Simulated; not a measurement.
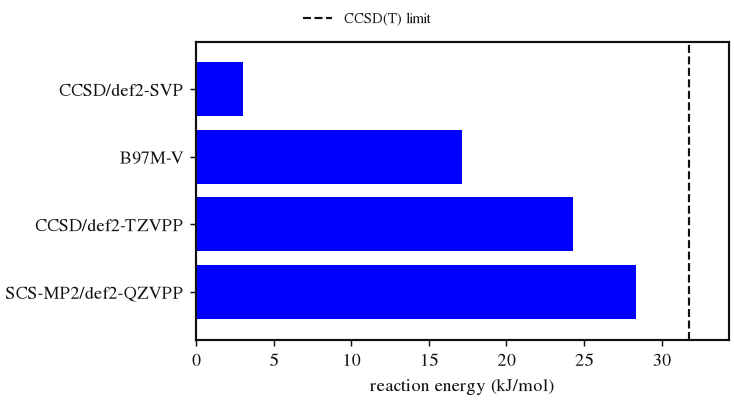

Electronic reaction energy of CH₃F₂Ga (F[CH2][GaH][F]) + SiH₃OF (O[SiH2]F) → CH₄F₂OSi (FCO[SiH2]F) + GaH₂F ([F][GaH2]) (SMILES in brackets) at several levels (functionals in def2-TZVPP unless a basis is named), isolated molecules at PBE0-D4 triple-zeta geometries, minima by their frequencies, no zero-point or thermal terms. The line is frozen-core CCSD(T) at the basis limit (MP2 extrapolated from triple and quadruple zeta, plus CCSD(T) less MP2 in a smaller set). The distance of CCSD/def2-SVP, CCSD/def2-TZVPP and SCS-MP2/def2-QZVPP to the limit includes basis error. The limit lies 6.7 kJ/mol from CCSD(T)/def2-TZVPP, so the line itself is uncertain by a part of that.

Question: What range do the values span, the line included?

Answer: From 3.0 kJ/mol (CCSD/def2-SVP) to 31.8 kJ/mol (CCSD(T) limit).

Question: Give the values.

Answer:
```
             level  kJ/mol  less CCSD(T) limit
     CCSD/def2-SVP     3.0               −28.8
            B97M-V    17.1               −14.7
   CCSD/def2-TZVPP    24.3                −7.5
SCS-MP2/def2-QZVPP    28.4                −3.4
     CCSD(T) limit    31.8                 0.0
```

Caveats: no scalar relativity up to krypton; outer-core shells are correlated without core-valence functions, which makes the correlated values less sure; one conformer of each flexible molecule.
